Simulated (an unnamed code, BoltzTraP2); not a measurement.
## ZnH2 (invented, CdI2 type): deformation potentials from strained cells

Wanted: volume and shear deformation potentials of ZnH2 (invented, CdI2 type), with elastic constants from the same runs. The cell was relaxed beforehand at this level; its volume lies 34.4 % under that of the starting entry.

Method: DFT PBEsol, scalar-relativistic, plane waves, PAW, in the unnamed code.

## (1) Starting point

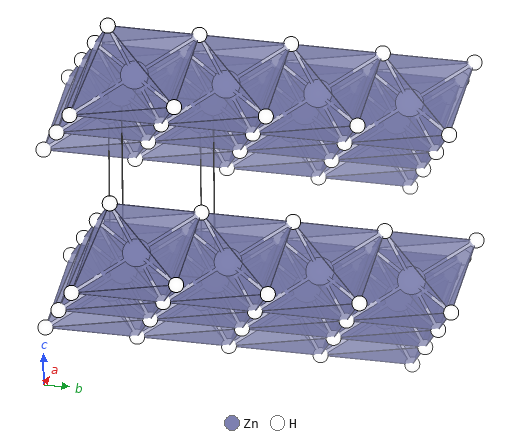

Start, viewed slightly off an axis; zinc blue, hydrogen white. 2×3×1 cells are drawn. Some periodic images of atoms are drawn too.

## (2) Tight relaxation

The runs that follow take small differences, which need a base closer to rest than an ordinary relaxation gives.

File input.yaml:

```yaml
crystal:
  lattice:
    - [2.7371842898, 2.611e-07, 0.0]
    - [-1.368592371, 2.3704709992, 0.0]
    - [0.0, 0.0, 4.3131784824]
  atoms:
    - { symbol: Zn, position: [0.0, 0.0, 0.0] }
    - { symbol: H, position: [0.3333333333, 0.6666666667, 0.2281445246] }
    - { symbol: H, position: [0.6666666667, 0.3333333333, 0.7718554754] }
kpoints:
  mp_grid: { grid: [12, 12, 6] }
hamiltonian:
  xc: pbesol
scf:
  occupations: { method: fixed }
output:
  forces: true
  stress: true
  eigenvalues: true
relax:
  adjacent_minimum: "off"
  f_tol: 0.001
  max_steps: 60
  cell: { stress_tol: 0.01 }
```

The run is started by

```
$ dft run input.yaml --threads 2 --pin off --max-ram 5120MiB --backend cpu --events-out ev --progress --plain --runs-dir out
```

Numbers of over 12 decimals in the logs are rounded to 6 here.

Log:

```text
Engine: dft, aarch64-unknown-linux-gnu
Pseudopotentials: kind: paw
Pseudopotential: Zn, paw, valence charge 12, recommended cutoff 420 eV (normal), Zn.paw
Pseudopotential: H, paw, valence charge 1, recommended cutoff 420 eV (normal), H.paw
Functional definition: PBEsol
  exchange = pbesol_x
  correlation = pbesol_c
Crystal: 3 atoms, lattice volume = 27.986 Å³
[...]
F+E_penalty+E_count = -3311.40401552 eV   max|allowed force component| = 6.359e-5 eV/Å   (the final SCF, on the basis selected at the relaxed cell)
  cell:  # Å, volume = 27.9666 Å³
    - [2.737101, 2.610809574004554e-7, 0]
    - [-1.368551, 2.370399, 0]
    - [0, 0, 4.310497]
  atoms:
    - { symbol: Zn, position: [0, 0, 0] }
    - { symbol: H, position: [0.333333, 0.666667, 0.228282] }
    - { symbol: H, position: [0.666667, 0.333333, 0.771718] }
[key lines of the parts left out:]
SCF converged after 5 iterations
Free energy (F): -3311.404016 eV
Fermi energy:    4.307065 eV
P = ⅓ Tr σ = 0.0006 GPa (0.006 kbar)
```

Run time: 4.8 s. Hardware: 2 threads of Arm Neoverse V1, shared host; peak memory 0.32 GiB; 9.2 s of CPU time.

Little changed from the start: no atom moved by 0.005 Å and no cell edge by 0.1 %.

This step gave:

* free energy: -3311.4040 eV
* pressure: 5.62e-4 GPa
* energy per atom: -1103.8013 eV
* volume per atom: 9.322 Å³
* VBM k: 0.25, 0.25, 0
* CBM k: 0.3333, 0.3333, 0
* gap on the ground-state mesh: 1.794 eV
* direct gap on the ground-state mesh: 3.201 eV

## (3) Effective masses

The curvature is taken from levels at small steps around each extremum, in 13 directions and at two step lengths.

File input.yaml:

```yaml
crystal:
  lattice:
    - [2.7371010642, 2.611e-07, 0.0]
    - [-1.3685507582, 2.3703989238, 0.0]
    - [0.0, 0.0, 4.3104968527]
  atoms:
    - { symbol: Zn, position: [0.0, 0.0, 0.0] }
    - { symbol: H, position: [0.3333333333, 0.6666666667, 0.2282822083] }
    - { symbol: H, position: [0.6666666667, 0.3333333333, 0.7717177917] }
kpoints:
  mp_grid: { grid: [12, 12, 6] }
hamiltonian:
  xc: pbesol
scf:
  occupations: { method: gaussian, width: 0.01 }
  n_extra_bands: 9
output:
  eigenvalues: true
  eigenstates:
    kpoints:
      - [0.333333333, 0.333333333, 0.0]
      - [0.336818319, 0.33159084, 0.0]
      - [0.333333334, 0.336351419, 0.0]
      - [0.333333333, 0.333333333, 0.005488295]
      - [0.33579759, 0.334235314, 0.0]
      - [0.33579759, 0.329967096, 0.0]
      - [0.33579759, 0.332101205, 0.003880811]
      - [0.33579759, 0.332101205, -0.003880811]
      [... 151 more points cut here ...]
checkpoint:
  read: start.run
  write: ck
  compress: false
  write_wavefunctions: false
  write_every: 100000
```

Log:

```text
Warning: checkpoint.read: basis.xc_grid differs: saved 2, current 1 (points along each axis for each point of the dense box; where the key is left out runs that use forces, runs that use the stress, dielectric runs by a finite field, finite-displacement phonons, runs of phonons.displacement_patterns under a GGA or a meta-GGA, phonons by method: dfpt, dielectric runs by the response, runs on support functions, runs on [...]
[...]
--- Band table (eV; the first three rows and the last of 100) ---
  k-point 0: bands = [... 3 lower, -2.3056, -1.8510, -1.8510, 0.9857, 8.2984, 18.0715, 19.3764, 21.9236, ... 5 higher]
  k-point 1: bands = [... 3 lower, -2.3013, -1.8517, -1.8517, 0.4636, 9.2553, 17.9746, 19.1418, 22.0213, ... 5 higher]
  k-point 2: bands = [... 3 lower, -2.1897, -1.8529, -1.8529, -0.4834, 11.5142, 16.8209, 19.0859, 22.2357, ... 5 higher]
  k-point 99: bands = [... 3 lower, -2.2442, -1.8920, 2.9850, 2.9850, 6.8107, 9.8338, 9.8338, 10.0714, ... 5 higher]
[key lines of the parts left out:]
SCF converged after 2 iterations
Free energy (F): -3311.404040 eV
Fermi energy:    5.203846 eV
```

Wall time 2.3 s (2 threads); peak memory 0.3 GiB; 4.3 s of CPU time.

Numbers from this step:

```yaml
gap: 1.747 eV
least_direct_gap_at_the_extrema: 3.192 eV
```

Principal masses from central differences at 0.008 and 0.03 1/Å; none where several bands meet, where no mass tensor could be fitted or where the gap at the point is too small for a parabola. Band extrema:

| band | point | k1 | k2 | k3 | valleys in the zone | degeneracy | E - E_VBM (eV) | direct gap there (eV) | m1 (m_e) | m2 (m_e) | m3 (m_e) | DOS mass of one valley (m_e) | conductivity mass (m_e) | non-parabolicity (1/eV) |
| --- | --- | --- | --- | --- | --- | --- | --- | --- | --- | --- | --- | --- | --- | --- |
| conduction | K | 0.3333 | 0.3333 | 0 | 2 | 1 | 1.747 | 3.398 | 0.217 | 0.217 | 1.59 | 0.421 | 0.304 | - |
| conduction | (0,0.44,-0.42) | 0 | 0.4395 | -0.4192 | 6 | 1 | 2.311 | 3.192 | 0.135 | 0.801 | 1.11 | 0.494 | 0.314 | - |
| valence | Γ-K 0.71 | 0.2363 | 0.2363 | 0 | 6 | 1 | 0 | 3.984 | 0.319 | 0.577 | 1.2 | 0.604 | 0.526 | - |

The refined gap is 1.747 eV, 47 meV under the value on the ground-state mesh, which misses an extremum.

## (4) Strained cell: uniform, +0.5 %

Uniform scaling of the cell gives the volume potentials and the stiffness against it.

The cell differs from the one that the last finished run ended in (a 2.737 → 2.751 Å, b 2.737 → 2.751 Å, c 4.310 → 4.332 Å).

File input.yaml:

```yaml
crystal:
  lattice:
    - [2.7507865696, 2.624e-07, 0.0]
    - [-1.375393512, 2.3822509184, 0.0]
    - [0.0, 0.0, 4.332049337]
  atoms:
    - { symbol: Zn, position: [0.0, 0.0, 0.0] }
    - { symbol: H, position: [0.3333333333, 0.6666666667, 0.2282822083] }
    - { symbol: H, position: [0.6666666667, 0.3333333333, 0.7717177917] }
kpoints:
  mp_grid: { grid: [9, 9, 6] }
hamiltonian:
  xc: pbesol
scf:
  occupations: { method: gaussian, width: 0.01 }
  n_extra_bands: 6
output:
  forces: true
  stress: true
  eigenvalues: true
  eigenstates:
    kpoints:
      - [0.333333333, 0.333333333, 0.0]
      - [-0.439538845, 0.439538845, 0.419239198]
      - [0.0, -0.439538845, 0.419239198]
      - [-0.439538845, 0.0, -0.419239198]
      - [-0.472601605, 0.236300802, 0.0]
      - [-0.236300802, -0.236300802, 0.0]
      - [-0.236300802, 0.472601605, 0.0]
  write_potential: true
  volumetric_format: npy
relax:
  adjacent_minimum: "off"
  f_tol: 0.002
  max_steps: 30
```

Log:

```text
[...]
k-point 61: bands = [... 3 lower, -2.3656, -2.0262, 2.8144, 2.8144, 6.5851, 9.7097, 9.7097, 9.9178, ... 2 higher]
--- Relaxed structure (3 steps of the walk, 3 accepted, 0 SCFs on fresh bases) ---
  F+E_penalty+E_count = -3311.40320714 eV   max|allowed force component| = 2.330e-5 eV/Å
  atoms:
    - { symbol: Zn, position: [0, 0, 0.0] }
    - { symbol: H, position: [0.333333, 0.666667, 0.225647] }
    - { symbol: H, position: [0.666667, 0.333333, 0.774353] }
[key lines of the parts left out:]
SCF converged after 4 iterations
Free energy (F): -3311.403207 eV
Fermi energy:    5.023218 eV
P = ⅓ Tr σ = -0.6106 GPa (-6.106 kbar)
```

Wall time 2.7 s (2 threads); peak memory 0.29 GiB; 5 s of CPU time.

Step by step:

| step | energy less that of the first step (eV) | largest force component (eV/Å) |
| --- | --- | --- |
| 1 | 0.0000 | 0.0539 |
| 2 | -0.0006 | 0.0058 |
| 3 | -0.0006 | 0.0000 |

The run keeps the 12 symmetry operations that it works with, so distortions that break them were not tested.

The atoms that moved most (Å):

| atom | dx | dy | dz | length |
| --- | --- | --- | --- | --- |
| H2 | 0.000 | 0.000 | -0.011 | 0.011 |
| H3 | 0.000 | 0.000 | 0.011 | 0.011 |

The relaxed structure:

```xyz
3
Lattice="2.7508 0.0000 0.0000 -1.3754 2.3823 0.0000 0.0000 0.0000 4.3320" Properties=species:S:1:pos:R:3 pbc="T T T"
Zn    0.0000    0.0000    0.0000
H     0.0000    1.5882    0.9775
H     1.3754    0.7941    3.3545
```

From the run's Fermi level; bands 1 to 7 are filled. Levels at the listed points:

| k1 | k2 | k3 | band 5 (eV) | band 6 (eV) | band 7 (eV) | band 8 (eV) | band 9 (eV) | band 10 (eV) |
| --- | --- | --- | --- | --- | --- | --- | --- | --- |
| 0.3333 | 0.3333 | 0 | -7.084 | -2.479 | -2.479 | 0.8793 | 6.65 | 6.65 |
| -0.4395 | 0.4395 | 0.4192 | -6.781 | -5.568 | -1.713 | 1.498 | 3.472 | 10.42 |
| 0 | -0.4395 | 0.4192 | -6.781 | -5.568 | -1.713 | 1.498 | 3.472 | 10.42 |
| -0.4395 | 0 | -0.4192 | -6.781 | -5.568 | -1.713 | 1.498 | 3.472 | 10.42 |
| -0.4726 | 0.2363 | 0 | -7.068 | -5.621 | -0.8348 | 3.097 | 4.684 | 6.693 |
| -0.2363 | -0.2363 | 0 | -7.068 | -5.621 | -0.8348 | 3.097 | 4.684 | 6.693 |
| -0.2363 | 0.4726 | 0 | -7.068 | -5.621 | -0.8348 | 3.097 | 4.684 | 6.693 |

The pressure is -0.61 GPa.

From the first step to the last the energy fell by 0.001 eV, and the largest move was 0.011 Å (H2 and 1 other atom alike).

## (5) Strained cell: uniform, -0.5 %

The same strain reversed: the difference of the two runs gives the linear term.

The cell differs from the one that the last finished run ended in (a 2.751 → 2.723 Å, b 2.751 → 2.723 Å, c 4.332 → 4.289 Å).

input.yaml, as its differences from that of step 4:

```diff
@@ -2,5 +2,5 @@
   lattice:
-    - [2.7507865696, 2.624e-07, 0.0]
-    - [-1.375393512, 2.3822509184, 0.0]
-    - [0.0, 0.0, 4.332049337]
+    - [2.7234155589, 2.598e-07, 0.0]
+    - [-1.3617080044, 2.3585469292, 0.0]
+    - [0.0, 0.0, 4.2889443685]
   atoms:
```

Log:

```text
[...]
Crystal: 3 atoms, lattice volume = 27.549 Å³
Basis set: ecut = 420 eV, 537 PW (Γ), exchange–correlation on 40×40×60 points (8 copies of the dense FFT grid, shifted against one another)
Bands: 13, of which v1, the nominal top of the filled ones, is band 7 counted from 1 (6 counted from 0)
Symmetry: 12 space group operations
[...]
k-point 61: bands = [... 3 lower, -2.1206, -1.7555, 3.1589, 3.1589, 7.0410, 9.9618, 9.9618, 10.2280, ... 2 higher]
--- Relaxed structure (4 steps of the walk, 4 accepted, 0 SCFs on fresh bases) ---
  F+E_penalty+E_count = -3311.40316455 eV   max|allowed force component| = 1.930e-5 eV/Å
  atoms:
    - { symbol: Zn, position: [0, 0, 0.0] }
    - { symbol: H, position: [0.333333, 0.666667, 0.230873] }
    - { symbol: H, position: [0.666667, 0.333333, 0.769127] }
[key lines of the parts left out:]
SCF converged after 3 iterations
Free energy (F): -3311.403165 eV
Fermi energy:    5.385979 eV
P = ⅓ Tr σ = 0.6529 GPa (6.529 kbar)
```

The job ended after 3.2 s (2 threads; peak memory 0.29 GiB; 6 s of CPU time).

Relaxation path:

| step | energy less that of the first step (eV) | largest force component (eV/Å) |
| --- | --- | --- |
| 1 | 0.0000 | 0.0545 |
| 2 | -0.0006 | 0.0022 |
| 3 | -0.0006 | 0.0022 |
| 4 | -0.0006 | 0.0000 |

Forces are held to the 12 operations that the run works with; a distortion that breaks them can't arise in this run.

The atoms that moved most (Å):

| atom | dx | dy | dz | length |
| --- | --- | --- | --- | --- |
| H3 | 0.000 | 0.000 | -0.011 | 0.011 |
| H2 | 0.000 | 0.000 | 0.011 | 0.011 |

The relaxed structure:

```
Zn H
1.0
     2.72342    0.00000    0.00000
    -1.36171    2.35855    0.00000
     0.00000    0.00000    4.28894
Zn H
1 2
Direct
  0.00000 0.00000 0.00000
  0.33333 0.66667 0.23087
  0.66667 0.33333 0.76913
```

From the run's Fermi level; bands 1 to 7 are filled. Levels at the listed points:

| k1 | k2 | k3 | band 5 (eV) | band 6 (eV) | band 7 (eV) | band 8 (eV) | band 9 (eV) | band 10 (eV) |
| --- | --- | --- | --- | --- | --- | --- | --- | --- |
| 0.3333 | 0.3333 | 0 | -7.179 | -2.522 | -2.522 | 0.9162 | 6.628 | 6.628 |
| -0.4395 | 0.4395 | 0.4192 | -6.861 | -5.666 | -1.75 | 1.425 | 3.382 | 10.61 |
| 0 | -0.4395 | 0.4192 | -6.861 | -5.666 | -1.75 | 1.425 | 3.382 | 10.61 |
| -0.4395 | 0 | -0.4192 | -6.861 | -5.666 | -1.75 | 1.425 | 3.382 | 10.61 |
| -0.4726 | 0.2363 | 0 | -7.169 | -5.713 | -0.863 | 3.173 | 4.687 | 6.567 |
| -0.2363 | -0.2363 | 0 | -7.169 | -5.713 | -0.863 | 3.173 | 4.687 | 6.567 |
| -0.2363 | 0.4726 | 0 | -7.169 | -5.713 | -0.863 | 3.173 | 4.687 | 6.567 |

The pressure is 0.65 GPa.

## (6) Strained cell: along x, +0.5 %

A stretch along x gives the potentials and stresses for that axis.

The cell differs from the one that the last finished run ended in (a 2.723 → 2.751 Å, b 2.723 → 2.741 Å, c 4.289 → 4.310 Å).

input.yaml, as its differences from that of step 5:

```diff
@@ -2,5 +2,5 @@
   lattice:
-    - [2.7234155589, 2.598e-07, 0.0]
-    - [-1.3617080044, 2.3585469292, 0.0]
-    - [0.0, 0.0, 4.2889443685]
+    - [2.7507865696, 2.611e-07, 0.0]
+    - [-1.375393512, 2.3703989238, 0.0]
+    - [0.0, 0.0, 4.3104968527]
   atoms:
```

Log:

```text
[...]
k-point 139: bands = [... 3 lower, -2.1217, -1.8901, -0.5516, 3.0823, 9.0770, 9.2564, 12.4154, 14.0404, ... 2 higher]
--- Relaxed structure (3 steps of the walk, 3 accepted, 0 SCFs on fresh bases) ---
  F+E_penalty+E_count = -3311.40375934 eV   max|allowed force component| = 1.364e-3 eV/Å
  atoms:
    - { symbol: Zn, position: [0.0, 0.0, 0.0] }
    - { symbol: H, position: [0.333183, 0.666366, 0.227431] }
    - { symbol: H, position: [0.666817, 0.333634, 0.772569] }
[key lines of the parts left out:]
SCF converged after 2 iterations
Free energy (F): -3311.403759 eV
Fermi energy:    5.142079 eV
P = ⅓ Tr σ = -0.2841 GPa (-2.841 kbar)
```

The job ended after 5.2 s (2 threads; peak memory 0.34 GiB).

Hardly anything moved in the relaxation; the energy changed by under 0.2 meV an atom.

From the run's Fermi level; bands 1 to 7 are filled. Levels at the listed points:

| k1 | k2 | k3 | band 5 (eV) | band 6 (eV) | band 7 (eV) | band 8 (eV) | band 9 (eV) | band 10 (eV) |
| --- | --- | --- | --- | --- | --- | --- | --- | --- |
| 0.3333 | 0.3333 | 0 | -7.112 | -2.501 | -2.496 | 0.8779 | 6.646 | 6.663 |
| -0.4395 | 0.4395 | 0.4192 | -6.806 | -5.605 | -1.746 | 1.455 | 3.422 | 10.51 |
| 0 | -0.4395 | 0.4192 | -6.804 | -5.578 | -1.688 | 1.499 | 3.47 | 10.36 |
| -0.4395 | 0 | -0.4192 | -6.806 | -5.605 | -1.746 | 1.455 | 3.422 | 10.51 |
| -0.4726 | 0.2363 | 0 | -7.1 | -5.662 | -0.8598 | 3.118 | 4.679 | 6.653 |
| -0.2363 | -0.2363 | 0 | -7.097 | -5.647 | -0.8341 | 3.1 | 4.693 | 6.673 |
| -0.2363 | 0.4726 | 0 | -7.097 | -5.647 | -0.8341 | 3.1 | 4.693 | 6.673 |

## (7) Strained cell: along x, -0.5 %

The same strain reversed: the difference of the two runs gives the linear term.

The cell differs from the one that the last finished run ended in (a 2.751 → 2.723 Å, b 2.741 → 2.734 Å, γ 120.1 → 119.9°).

input.yaml, as its differences from that of step 6:

```diff
@@ -2,4 +2,4 @@
   lattice:
-    - [2.7507865696, 2.611e-07, 0.0]
-    - [-1.375393512, 2.3703989238, 0.0]
+    - [2.7234155589, 2.611e-07, 0.0]
+    - [-1.3617080044, 2.3703989238, 0.0]
     - [0.0, 0.0, 4.3104968527]
```

Log:

```text
[...]
Crystal: 3 atoms, lattice volume = 27.827 Å³
Basis set: ecut = 420 eV, 537 PW (Γ), exchange–correlation on 40×40×60 points (8 copies of the dense FFT grid, shifted against one another)
Bands: 13, of which v1, the nominal top of the filled ones, is band 7 counted from 1 (6 counted from 0)
Symmetry: 4 space group operations
[...]
k-point 139: bands = [... 3 lower, -2.0383, -1.8020, -0.4464, 3.2009, 9.2457, 9.4182, 12.5177, 14.1909, ... 2 higher]
--- Relaxed structure (3 steps of the walk, 3 accepted, 0 SCFs on fresh bases) ---
  F+E_penalty+E_count = -3311.40372958 eV   max|allowed force component| = 1.142e-3 eV/Å
  atoms:
    - { symbol: Zn, position: [0, 0, 0.0] }
    - { symbol: H, position: [0.333482, 0.666964, 0.229042] }
    - { symbol: H, position: [0.666518, 0.333036, 0.770958] }
[key lines of the parts left out:]
SCF converged after 2 iterations
Free energy (F): -3311.403730 eV
Fermi energy:    5.278495 eV
P = ⅓ Tr σ = 0.3035 GPa (3.035 kbar)
```

The job ended after 5 s (2 threads; peak memory 0.33 GiB).

No atom moved by 0.005 Å in the relaxation.

From the run's Fermi level; bands 1 to 7 are filled. Levels at the listed points:

| k1 | k2 | k3 | band 5 (eV) | band 6 (eV) | band 7 (eV) | band 8 (eV) | band 9 (eV) | band 10 (eV) |
| --- | --- | --- | --- | --- | --- | --- | --- | --- |
| 0.3333 | 0.3333 | 0 | -7.164 | -2.519 | -2.515 | 0.9046 | 6.6 | 6.616 |
| -0.4395 | 0.4395 | 0.4192 | -6.849 | -5.643 | -1.73 | 1.455 | 3.419 | 10.5 |
| 0 | -0.4395 | 0.4192 | -6.852 | -5.671 | -1.789 | 1.41 | 3.37 | 10.65 |
| -0.4395 | 0 | -0.4192 | -6.849 | -5.643 | -1.73 | 1.455 | 3.419 | 10.5 |
| -0.4726 | 0.2363 | 0 | -7.15 | -5.686 | -0.8524 | 3.138 | 4.677 | 6.594 |
| -0.2363 | -0.2363 | 0 | -7.153 | -5.7 | -0.879 | 3.156 | 4.665 | 6.574 |
| -0.2363 | 0.4726 | 0 | -7.153 | -5.7 | -0.879 | 3.156 | 4.665 | 6.574 |

## (8) Strained cell: along z, +0.5 %

A stretch along z gives the potentials and stresses for that axis.

The cell differs from the one that the last finished run ended in (a 2.723 → 2.737 Å, c 4.310 → 4.332 Å; other edges change by under 0.2 %).

input.yaml, as its differences from that of step 7:

```diff
@@ -2,5 +2,5 @@
   lattice:
-    - [2.7234155589, 2.611e-07, 0.0]
-    - [-1.3617080044, 2.3703989238, 0.0]
-    - [0.0, 0.0, 4.3104968527]
+    - [2.7371010642, 2.611e-07, 0.0]
+    - [-1.3685507582, 2.3703989238, 0.0]
+    - [0.0, 0.0, 4.332049337]
   atoms:
```

Log:

```text
[...]
Crystal: 3 atoms, lattice volume = 28.106 Å³
Basis set: ecut = 420 eV, 549 PW (Γ), exchange–correlation on 40×40×60 points (8 copies of the dense FFT grid, shifted against one another)
Bands: 13, of which v1, the nominal top of the filled ones, is band 7 counted from 1 (6 counted from 0)
Symmetry: 12 space group operations
[...]
k-point 61: bands = [... 3 lower, -2.2932, -1.9422, 2.9307, 2.9307, 6.7502, 9.8059, 9.8059, 10.0480, ... 2 higher]
--- Relaxed structure (3 steps of the walk, 3 accepted, 0 SCFs on fresh bases) ---
  F+E_penalty+E_count = -3311.40399247 eV   max|allowed force component| = 1.897e-3 eV/Å
  atoms:
    - { symbol: Zn, position: [0, 0, 1.3347981836683676e-19] }
    - { symbol: H, position: [0.333333, 0.666667, 0.227038] }
    - { symbol: H, position: [0.666667, 0.333333, 0.772962] }
[key lines of the parts left out:]
SCF converged after 2 iterations
Free energy (F): -3311.403992 eV
Fermi energy:    5.152885 eV
P = ⅓ Tr σ = -0.0035 GPa (-0.035 kbar)
```

Elapsed: 2.6 s, on 2 threads; peak memory 0.3 GiB.

(Part 1 of 2 ends here.)

[Launcher and loader lines and one remark on files are left out of these logs.]

[Logs are printed without paths, hosts, clocks, repeated set-up lines and the standing remarks that a program may print on its own settings, such as how far it seeks lower states.]

[Hosts, paths, dates, database ids (printed as entryN), source tags and the programs' standing remarks are cut or masked in the printed files.]
